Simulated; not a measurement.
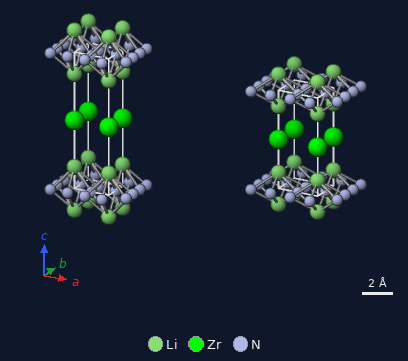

Two geometries of a crystal of Li₂ZrN₃ (a generated structure, set up in P6/mmm) (coarse preliminary run), drawn at one scale. One is the start of a relaxation, the other its converged end. The picture is a ball-and-stick view of the cell of the calculation, seen slightly off an axis.

Computed with DFT PBE, scalar-relativistic, plane waves, PAW. (plane-wave cutoff 420 eV; k-point mesh 6 × 6 × 4; occupations gaussian; smearing width 0.1 eV; no spin polarisation; cell and atoms relaxed; force threshold 0.04 eV/Å; at most 70 steps)

Q: Which one is relaxed?

A: The left one is the relaxed one. Over 11 accepted moves (14 points after the start) the energy falls by 488 meV per atom. Largest force component: 2.3 eV/Å at the start, 0.011 eV/Å at the end. Pressure: −2.25 GPa at the start and 0.22 GPa at the end. At 3 points the geometry stayed and the basis and grid were re-selected for the new cell (energy shift of 52.5 meV per atom at most each time). The largest moves relative to the cell, 0.015 Å, are those of Li atoms. N and Zr stay in place. The drawn cell changes as follows: a = b 3.844 → 3.367 Å (−12.4 %), c 6.785 → 9.424 Å (+38.9 %); the volume changes by +6.6 %. Near-neighbour distances that change, for instance: Li–Zr 2.301 → 3.212 Å, Li–Li 2.183 → 3.001 Å, Zr–Zr 3.844 → 3.367 Å, Li–N 2.210 → 2.255 Å. Among the angles between lasting bonds that change: Li–N–Li 120.8° → 96.6°, Li–N–Li 59.2° → 83.4°, N–Li–N 120.8° → 96.6°. The space group stays P6/mmm (No. 191).

Cost: the PBE cell relaxation behind this (6 atoms in its input) took 1.7 min of wall time on one thread of Intel Xeon at 2.5 GHz (Skylake/Cascade Lake), with a peak memory of 0.41 GiB. The command was `dft run input.yaml --threads 1 --pin off --max-ram 2560MiB --backend cpu --events-out ev --progress --plain --runs-dir out`. The host was shared, so the time is rough. The program was a development build.
